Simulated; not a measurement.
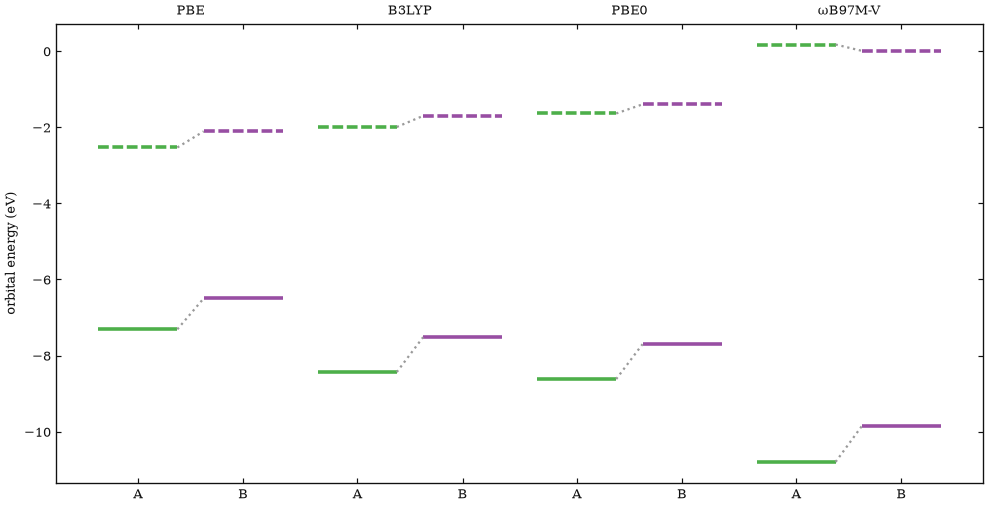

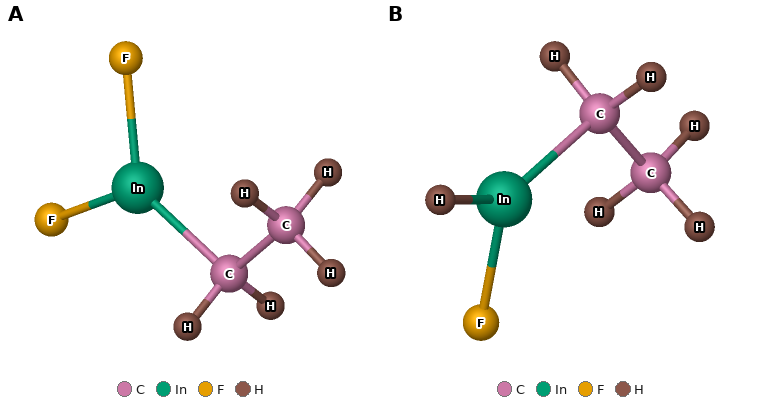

One change: A, C₂H₅F₂In (SMILES C[CH2][In]([F])[F]), becomes B, C₂H₆FIn (SMILES C[CH2][InH][F]). F on In is replaced by H. HOMO (solid) and LUMO (dashed) computed in def2-TZVPP at PBE0-D4/def2-TZVP geometries, both minima by their frequencies, gas phase. Empty levels above zero depend strongly on the basis.

Q: What does the change do to HOMO and LUMO?

A: PBE: the HOMO rises by 0.81 eV, the LUMO rises by 0.42 eV, and the separation goes from 4.78 to 4.39 eV. B3LYP: the HOMO rises by 0.92 eV, the LUMO rises by 0.29 eV, and the separation goes from 6.44 to 5.82 eV. PBE0: the HOMO rises by 0.92 eV, the LUMO rises by 0.24 eV, and the separation goes from 6.98 to 6.30 eV. ωB97M-V: the HOMO rises by 0.95 eV, the LUMO falls by 0.17 eV, and the separation goes from 10.97 to 9.86 eV.

Q: Do the functionals agree on the effect?

A: Not on every direction; the HOMO shift lies between 0.81 and 0.95 eV and the LUMO shift between −0.17 and 0.42 eV, while the separations themselves differ by up to 6.2 eV between functionals.

Caveats: core potentials past krypton; spin-orbit coupling is left out, and with In it can shift these values; one conformer of each flexible molecule.
